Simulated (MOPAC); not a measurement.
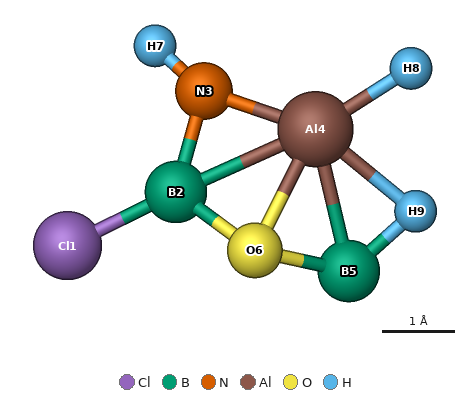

*The structure (ball-and-stick view, seen on its broad side; atoms are numbered from 1 in the order of the input). Sticks mark near contacts.*

## Run report: AlB2NH3ClO, excited-state calculation (part 1 of 2)

- system: AlB2NH3ClO
- method: INDO/S, RHF (MOPAC 23.2.5)

The geometry was optimised with PM7.

## Output
```
MOPAC v23.2.5
INDO CALCULATION RESULTS

 *  INDO       - The INDO Hamiltonian to be used
 *  MAXCI =  800 maximum CI states computed
 *  WRTCI =   12 maximum CI states printed
 *  CIS        - C.I. USES 1 ELECTRON EXCITATIONS ONLY
 *  C.I.=14    - 14 M.O.S TO BE USED IN C.I.
 *  1SCF       - DO 1 SCF AND THEN STOP
 *  THREADS=1  - MULTI-THREADING NOT USED
 *  AUX        - OUTPUT AUXILIARY INFORMATION
 *  WARNING: Specified print options may not behave as expected with INDO
C.I.=14 WRTCI=12 1SCF CIS MAXCI=800 INDO AUX(PRECISION=6) THREADS=1
 job AlB2ClH3NO
 ClB1[NH][AlH][BH]O1
   ATOM   CHEMICAL          X               Y               Z
  NUMBER   SYMBOL      (ANGSTROMS)     (ANGSTROMS)     (ANGSTROMS)

     1      Cl          0.00000000  *   0.00000000  *   0.00000000  *
     2       B          1.71146000  *   0.00000000  *   0.00000000  *
     3       N          2.64804800  *   1.15342800  *   0.00000000  *
     4      Al          3.86973800  *  -0.06510500  *  -0.05541300  *
     5       B          3.36772000  *  -1.86965400  *  -0.92419100  *
     6       O          2.43000900  *  -1.35070600  *   0.17246300  *
     7       H          2.26776500  *   2.07740400  *  -0.01133900  *
     8       H          5.45571800  *   0.11280500  *  -0.04941700  *
     9       H          4.58770400  *  -1.54601400  *  -0.83459000  *

          CARTESIAN COORDINATES

    NO.       ATOM           X           Y           Z

     1        Cl          0.0000      0.0000      0.0000
     2         B          1.7115      0.0000      0.0000
     3         N          2.6480      1.1534      0.0000
     4        Al          3.8697     -0.0651     -0.0554
     5         B          3.3677     -1.8697     -0.9242
     6         O          2.4300     -1.3507      0.1725
     7         H          2.2678      2.0774     -0.0113
     8         H          5.4557      0.1128     -0.0494
     9         H          4.5877     -1.5460     -0.8346

           Empirical Formula: H3 N O Cl B2 Al  =     9 atoms

      MOLECULAR POINT GROUP   :   C1

      RHF CALCULATION, NO. OF DOUBLY OCCUPIED LEVELS = 15

 Summary of symmetry occupancy in each shell:

 SHELL
    1   15
    v   12
 TOTAL  27

                     MOLECULAR ORBITALS

    ROOT NO.    1           2           3           4           5           6

           -43.62220   -36.07178   -25.90982   -22.07673   -20.77153   -17.69491

  S Cl   1   0.04200     0.03849     0.90358     0.16385    -0.08314     0.10733
 PX Cl   1   0.02882     0.02039     0.13897    -0.03309     0.02434    -0.09797
 PY Cl   1  -0.00743     0.02738    -0.00586     0.04112    -0.00716     0.09275
 PZ Cl   1   0.00038    -0.00038     0.00149    -0.01340     0.00216    -0.03047

  S  B   2   0.30567     0.16424     0.24736    -0.20089    -0.15031    -0.08899
 PX  B   2   0.17703     0.08675    -0.24545    -0.13497    -0.16161     0.05879
 PY  B   2  -0.10733     0.28513    -0.03621     0.17402    -0.07145     0.31344
 PZ  B   2   0.00959    -0.00572     0.00876    -0.07282     0.01113    -0.09676

  S  N   3   0.29802     0.72150    -0.07529     0.01896     0.05961     0.02470
 PX  N   3  -0.01286    -0.07402    -0.06371    -0.07383    -0.12407    -0.05164
 PY  N   3  -0.08629     0.01794     0.01253     0.22522     0.54385    -0.31105
 PZ  N   3  -0.00214    -0.00480     0.00399    -0.04232     0.00966    -0.03043

  S Al   4   0.25210     0.10714    -0.08126     0.20834    -0.33083    -0.19924
 PX Al   4  -0.21089    -0.09510     0.01927     0.20739     0.07027    -0.24606
 PY Al   4  -0.08148     0.22026     0.00452    -0.20487     0.01159     0.03601
 PZ Al   4   0.00447     0.00598     0.00775    -0.11081     0.04700     0.02193

  S  B   5   0.22231    -0.11331    -0.06253     0.42885    -0.10065     0.02725
 PX  B   5  -0.10236     0.05332    -0.01059     0.11581    -0.20053    -0.28929
 PY  B   5   0.11075    -0.03193    -0.02569     0.08907    -0.09049     0.00717
 PZ  B   5   0.14221    -0.08181    -0.03180     0.12071     0.07650     0.17753

  S  O   6   0.72042    -0.36560     0.00094    -0.09837     0.29866    -0.01751
 PX  O   6   0.06200    -0.01630    -0.12094     0.33964    -0.11491     0.39801
 PY  O   6   0.11388     0.01930     0.02352    -0.29351    -0.29928    -0.32172
 PZ  O   6  -0.08341     0.04719     0.02067    -0.14796    -0.01629    -0.26658

  S  H   7   0.09753     0.35251    -0.00689     0.17136     0.41616    -0.19626

  S  H   8   0.01328     0.00719    -0.02543     0.19955    -0.13891    -0.28458

  S  H   9   0.07073    -0.04263    -0.04915     0.39364    -0.24050    -0.28036

    ROOT NO.    7           8           9          10          11          12

           -16.30196   -15.29171   -14.73054   -12.48790   -12.21414   -12.08698

  S Cl   1   0.21317     0.15354     0.12189    -0.11453     0.01743     0.02147
 PX Cl   1  -0.29861    -0.28775    -0.26866     0.60161    -0.09674    -0.13993
 PY Cl   1  -0.09320     0.07896    -0.11652    -0.08214    -0.04982     0.61784
 PZ Cl   1  -0.00089     0.08485    -0.06249     0.10434     0.89982    -0.06115

  S  B   2  -0.36802    -0.21146    -0.14048     0.02992     0.00237     0.03298
 PX  B   2   0.03557     0.11617     0.14544    -0.32443     0.05837     0.09337
 PY  B   2  -0.16618     0.08530    -0.25989    -0.08080     0.00673    -0.00251
 PZ  B   2   0.00022     0.19832    -0.11172     0.04733     0.18166    -0.00082

  S  N   3   0.14537    -0.01691    -0.00756    -0.01303     0.00916    -0.09674
 PX  N   3   0.59787    -0.06875     0.09230     0.29324    -0.05293    -0.19129
 PY  N   3   0.03243     0.07522     0.25136     0.13275    -0.02331     0.04345
 PZ  N   3   0.00774     0.17463    -0.10887     0.15216     0.26407     0.11531

  S Al   4   0.27433    -0.00398    -0.10483     0.18333    -0.04156     0.16665
 PX Al   4   0.03618    -0.11827    -0.21584    -0.09221     0.03036     0.22606
 PY Al   4   0.33081    -0.18448    -0.13201     0.00010     0.00194    -0.03742
 PZ Al   4   0.04351     0.17183    -0.09155     0.13388     0.03045     0.11081

  S  B   5  -0.07524    -0.17237     0.05543    -0.13001     0.09168    -0.28819
 PX  B   5  -0.10382     0.16247    -0.01488    -0.09457    -0.03469    -0.17294
 PY  B   5  -0.03098    -0.03259     0.12942     0.06239    -0.00977     0.08277
 PZ  B   5   0.03605     0.03429    -0.04754     0.11195    -0.00620     0.08031

  S  O   6   0.08716     0.11181    -0.20553    -0.09334    -0.04499    -0.00551
 PX  O   6  -0.06666     0.40934     0.12872     0.44393    -0.09254     0.05479
 PY  O   6  -0.18921     0.16032     0.51882     0.17569    -0.00844     0.18064
 PZ  O   6  -0.00638     0.61321    -0.40243    -0.04171    -0.21040    -0.26162

  S  H   7  -0.07896     0.07004     0.17219     0.02160    -0.00335     0.06020

  S  H   8   0.19468    -0.10766    -0.25628     0.03350     0.00289     0.39836

  S  H   9  -0.11869     0.00360     0.00340    -0.15221     0.01690    -0.19572

    ROOT NO.   13          14          15          16          17          18

           -11.72433   -11.10789    -7.15951    -0.53648    -0.19190     0.18842

  S Cl   1  -0.01593     0.00033    -0.00855    -0.15409     0.03678    -0.01094
 PX Cl   1   0.14548    -0.00149    -0.04007    -0.47357     0.10969    -0.02674
 PY Cl   1   0.74676     0.09962     0.00263     0.01125     0.00119     0.00027
 PZ Cl   1   0.15360    -0.35156     0.00368     0.02862    -0.01163    -0.08691

  S  B   2  -0.05829    -0.01048     0.06858     0.64949    -0.13889     0.08388
 PX  B   2  -0.10157    -0.00412     0.01907    -0.28631     0.07418    -0.02018
 PY  B   2  -0.09252    -0.02855    -0.03627    -0.06838    -0.00383    -0.02031
 PZ  B   2  -0.02630     0.21300    -0.00315    -0.17149     0.04761     0.62030

  S  N   3   0.05007     0.04946    -0.06067    -0.08126     0.08858     0.10707
 PX  N   3   0.29179     0.08528    -0.05441     0.23640    -0.00764     0.11745
 PY  N   3   0.04695    -0.00680     0.02730     0.12553    -0.05062    -0.01832
 PZ  N   3  -0.19604     0.79235    -0.14010     0.02334    -0.25912    -0.15717

  S Al   4  -0.07727    -0.08972    -0.02378    -0.04097    -0.10499    -0.46502
 PX Al   4  -0.18650    -0.04827     0.05080     0.04840     0.01674     0.00032
 PY Al   4   0.07355     0.02206     0.11131     0.04222    -0.03263     0.12958
 PZ Al   4  -0.12242     0.14404     0.21336     0.15099     0.72026    -0.31045

  S  B   5   0.18741     0.25617     0.60298    -0.03576    -0.04061     0.02763
 PX  B   5   0.12408     0.03626    -0.25992     0.06808     0.22322     0.05244
 PY  B   5  -0.03742    -0.08282    -0.37220    -0.07852    -0.32127    -0.05829
 PZ  B   5  -0.09000    -0.05839    -0.30842     0.18925     0.29426     0.22709

  S  O   6   0.01320    -0.05533    -0.07598    -0.10220     0.01647     0.01504
 PX  O   6  -0.09340    -0.12827     0.13357     0.15256    -0.09315     0.16046
 PY  O   6  -0.01790    -0.02511     0.17919    -0.11514     0.05765     0.10138
 PZ  O   6   0.11770    -0.15007     0.16893     0.02784    -0.21936    -0.06986

  S  H   7  -0.02135    -0.02074     0.03112    -0.00066    -0.04155    -0.05887

  S  H   8  -0.29004    -0.14335     0.20589    -0.06639    -0.01284     0.33483

  S  H   9   0.13140     0.10055    -0.33379     0.07558     0.21701     0.06394

    ROOT NO.   19          20          21          22          23          24

             0.52317     2.13712     4.16882     4.47241     4.79349     5.51244

  S Cl   1  -0.03560    -0.02198     0.02213     0.01951     0.02420     0.07451
 PX Cl   1  -0.10385    -0.05656     0.05415     0.05114     0.05856     0.18348
 PY Cl   1  -0.00736     0.00007     0.00686    -0.00732     0.01955     0.01640
 PZ Cl   1  -0.08617    -0.01736    -0.00118    -0.00169     0.00200    -0.00367

  S  B   2   0.06965     0.04324     0.03066     0.03680    -0.00017     0.21027
 PX  B   2  -0.10795    -0.09480     0.16501     0.13871     0.11530     0.58286
 PY  B   2   0.06639     0.05928    -0.12102    -0.02681    -0.28445    -0.19559
 PZ  B   2   0.63509     0.15687     0.00909     0.02785    -0.01161     0.06019

  S  N   3  -0.14828     0.12002    -0.20218    -0.31774     0.29638    -0.11999
 PX  N   3  -0.07310     0.14571    -0.06576    -0.09930    -0.11190     0.20664
 PY  N   3   0.03932     0.01250    -0.04564    -0.09820     0.03104     0.08609
 PZ  N   3  -0.23217    -0.12662     0.00145    -0.00943    -0.00599    -0.01306

  S Al   4   0.50724    -0.22460     0.02464    -0.04871    -0.06623    -0.01394
 PX Al   4   0.05322    -0.03193    -0.11754     0.01034     0.62621    -0.10291
 PY Al   4  -0.04976    -0.20961     0.21116     0.65072     0.13471    -0.30450
 PZ Al   4   0.03189     0.40647     0.09227     0.12127     0.02755     0.00908

  S  B   5  -0.00244     0.03428     0.28605    -0.09229     0.10625    -0.05577
 PX  B   5  -0.09051    -0.08465     0.40480    -0.13115    -0.19347    -0.34899
 PY  B   5  -0.02173     0.64154     0.41037     0.12206     0.21852    -0.08104
 PZ  B   5  -0.04139    -0.42877     0.39630    -0.20822     0.20483     0.10372

  S  O   6  -0.08212     0.00488    -0.14324     0.08346    -0.07045    -0.27722
 PX  O   6  -0.09458    -0.03322    -0.10660     0.22962     0.10815    -0.03077
 PY  O   6  -0.08331    -0.12383    -0.09723    -0.01282     0.09061    -0.29178
 PZ  O   6  -0.10872     0.00104     0.10136    -0.03050     0.15854     0.14432

  S  H   7   0.06135    -0.07847     0.21434     0.31501    -0.28682     0.12442

  S  H   8  -0.38844     0.13401     0.04660    -0.07772    -0.33631     0.06119

  S  H   9  -0.10164     0.01602    -0.40983     0.40455     0.02573     0.14564

    ROOT NO.   25          26          27

             7.17745     8.02313     9.50868

  S Cl   1   0.03754     0.03928     0.00237
 PX Cl   1   0.09194     0.09089     0.00114
 PY Cl   1  -0.02690     0.00141    -0.01088
 PZ Cl   1   0.00178    -0.00242     0.00106

  S  B   2   0.10428     0.15786     0.01626
 PX  B   2   0.26881     0.32669     0.04603
 PY  B   2   0.58420    -0.10398     0.39098
 PZ  B   2  -0.03914     0.03197    -0.01767

  S  N   3  -0.16379     0.04261    -0.07537
 PX  N   3   0.43712    -0.10168    -0.09057
 PY  N   3   0.04623     0.39105     0.51026
 PZ  N   3   0.00162    -0.00521     0.00432

  S Al   4  -0.09594     0.05521     0.07323
 PX Al   4   0.41548    -0.00780    -0.28231
 PY Al   4  -0.06131     0.12391     0.23830
 PZ Al   4  -0.03811    -0.02417     0.04954

  S  B   5   0.03135    -0.09938     0.08627
 PX  B   5   0.12761     0.44071    -0.25333
 PY  B   5   0.00433    -0.10885     0.13845
 PZ  B   5  -0.02928    -0.34377     0.24094

  S  O   6   0.17278     0.08655    -0.04105
 PX  O   6  -0.03656     0.25560    -0.20716
 PY  O   6   0.19972    -0.23728     0.17692
 PZ  O   6  -0.06234    -0.19816     0.11775

  S  H   7   0.15651    -0.36902    -0.39956

  S  H   8  -0.14955    -0.00808     0.06293

  S  H   9  -0.12810    -0.15424     0.15337

 Reference determinate nber   1 is ALPHA 1 -  15
 SINGLE excitations FROM orbs   9 to  15 INTO orbs  16 to  22

 CI excitations=   50:        = 50
 The lowest   50 spin-adapted configurations of multiplicity=  1
     sym   eV   cm**-1 -dets- dipole oscilator X FRAG ....Excitations named from first reference determinate
                       tot  #  Debye  strength

   1      0.000      0.  1  1  5.8044 0.000000 0  0 (    )->(       )
   2      2.488  20070.  1  1  2.1399 0.034585 1  1 (  15)->(  17   )
   3      2.834  22858.  1  1 12.2273 0.027285 1  1 (  15)->(  16   )
   4      3.231  26058.  1  1  5.9647 0.006451 1  1 (  15)->(  18   )
   5      3.755  30289.  1  1  6.1314 0.015785 1  1 (  15)->(  19   )
   6      4.238  34178.  1  1  2.4505 0.120033 1  1 (  15)->(  20   )
   7      5.541  44692.  1  1 11.1607 0.030286 1  1 (  14)->(  16   )
   8      6.178  49825.  1  1  6.5232 0.024875 1  1 (  13)->(  16   )
   9      6.194  49956.  1  1  6.5345 0.010545 1  1 (  11)->(  16   )
  10      6.277  50629.  1  1  2.1669 0.211192 1  1 (  15)->(  21   )
  11      6.814  54959.  1  1  8.3784 0.134066 1  1 (  14)->(  18   )
  12      6.949  56046.  1  1  8.4438 0.063690 1  1 (  12)->(  16   )
  13      7.020  56620.  1  1 10.7395 0.232614 1  1 (  14)->(  17   )
  14      7.331  59129.  1  1  3.3332 0.166460 1  1 (  15)->(  22   )
  15      7.412  59783.  1  1  7.4631 0.114192 1  1 (  14)->(  19   )
  16      7.775  62712.  1  1 10.7414 0.002582 1  1 (  13)->(  17   )
  17      7.891  63645.  1  1  7.0154 0.030528 1  1 (  12)->(  17   )
  18      7.940  64039.  1  1  7.6615 0.007008 1  1 (  13)->(  18   )
  19      7.967  64256.  1  1  5.6460 0.231255 1  1 (  10)->(  16   )
  20      8.167  65870.  1  1  6.9661 0.081072 1  1 (  13)->(  19   )
  21      8.226  66351.  1  1 10.0321 0.024364 1  1 (  10)->(  17   )
  22      8.303  66971.  1  1  4.2404 0.017672 1  1 (  12)->(  18   )
  23      8.340  67267.  1  1  6.7517 0.035657 1  1 (  10)->(  18   )
  24      8.471  68327.  1  1 11.6537 0.022577 1  1 (  11)->(  18   )
  25      8.564  69073.  1  1  6.1957 0.049191 1  1 (  10)->(  19   )
  26      8.612  69463.  1  1  3.3264 0.066593 1  1 (  12)->(  19   )
  27      8.622  69541.  1  1 14.7383 0.043856 1  1 (  11)->(  17   )
  28      8.727  70392.  1  1 11.2004 0.025301 1  1 (  11)->(  19   )
  29      9.153  73828.  1  1 13.2145 0.008287 1  1 (  14)->(  20   )
  30      9.459  76292.  1  1  8.5340 0.027724 1  1 (   9)->(  16   )
  31     10.034  80928.  1  1  7.0805 0.010827 1  1 (   9)->(  17   )
  32     10.271  82838.  1  1  9.4321 0.114784 1  1 (  12)->(  20   )
  33     10.273  82859.  1  1 12.6960 0.045425 1  1 (  13)->(  20   )
  34     10.338  83384.  1  1  3.6194 0.022078 1  1 (   9)->(  18   )
  35     10.557  85147.  1  1 11.9035 0.033338 1  1 (  10)->(  20   )
  36     10.666  86027.  1  1  3.0936 0.051327 1  1 (   9)->(  19   )
  37     10.958  88383.  1  1 16.2092 0.004359 1  1 (  11)->(  20   )
  38     11.023  88905.  1  1  9.1674 0.072559 1  1 (  14)->(  22   )
  39     11.175  90135.  1  1 13.4864 0.000572 1  1 (  14)->(  21   )
  40     12.254  98835.  1  1 13.1200 0.017874 1  1 (  13)->(  21   )
  41     12.322  99386.  1  1  9.6467 0.043336 1  1 (  12)->(  21   )
  42     12.440 100334.  1  1  9.4779 0.079667 1  1 (   9)->(  20   )
  43     12.468 100558.  1  1  9.7982 0.079006 1  1 (  13)->(  22   )
  44     12.618 101769.  1  1  5.6019 0.137447 1  1 (  12)->(  22   )
  45     12.643 101975.  1  1 12.2743 0.014021 1  1 (  10)->(  21   )
  46     12.936 104335.  1  1 16.7176 0.003969 1  1 (  11)->(  21   )
  47     13.014 104964.  1  1  9.1866 0.089160 1  1 (  10)->(  22   )
  48     13.169 106212.  1  1 14.1747 0.006340 1  1 (  11)->(  22   )
  49     14.377 115957.  1  1  9.5092 0.015802 1  1 (   9)->(  21   )
```

Time and hardware: the MOPAC run behind this (9 atoms in its input) needed 0.04 s on one thread of Arm Neoverse N1. Launch command: `mopac run.mop`. The host was shared with other jobs.
